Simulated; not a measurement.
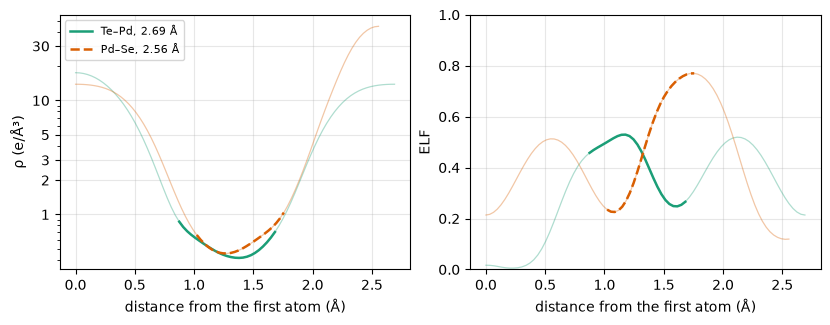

The picture shows: TePdSe (slab). Valence pseudo-density and ELF along straight lines between neighbouring atoms. Thin, pale parts lie inside the atomic spheres.

The calculation used DFT PBE+D3(BJ), scalar-relativistic, plane waves, PAW.

The density is the valence pseudo-density of a PAW calculation; it isn't the true density close to the nuclei.

```yaml
crystal:
  lattice:
    - [3.68401, 0.00000, 0.00000]
    - [-1.84201, 3.19045, 0.00000]
    - [0.00000, 0.00000, 23.62963]
  atoms:
    - { symbol: Pd, position: [0.00000, 0.00000, 0.26019] }
    - { symbol: Se, position: [0.33333, 0.66667, 0.32014] }
    - { symbol: Te, position: [0.33333, 0.66667, 0.19044] }
    - { symbol: Pd, position: [0.00000, 0.16667, 0.53039] }
    - { symbol: Se, position: [0.33333, 0.83333, 0.59034] }
    - { symbol: Te, position: [0.33333, 0.83333, 0.46064] }
```

What can be read from the curves?

Te–Pd (2.69 Å): ρ is about 0.42 e/Å³ halfway; the ELF is about 0.45 at the midpoint and 0.25 at its lowest between the atoms; no localised pair shows between them.
Pd–Se (2.56 Å): the density is about 0.46 e/Å³ at the midpoint; the ELF is about 0.40 at the midpoint and 0.25 at its lowest between the atoms.

The PBE+D3(BJ) single point behind this (6 atoms in its input) needed 73 s of wall time on one thread of AMD EPYC 7R43 (Zen 3), with a peak memory of 0.8 GiB. The command was `dft run input.yaml --threads 1 --pin off --max-ram 3072MiB --backend cpu --events-out ev --progress --plain --runs-dir out`. The host was shared, and the program was a development build.
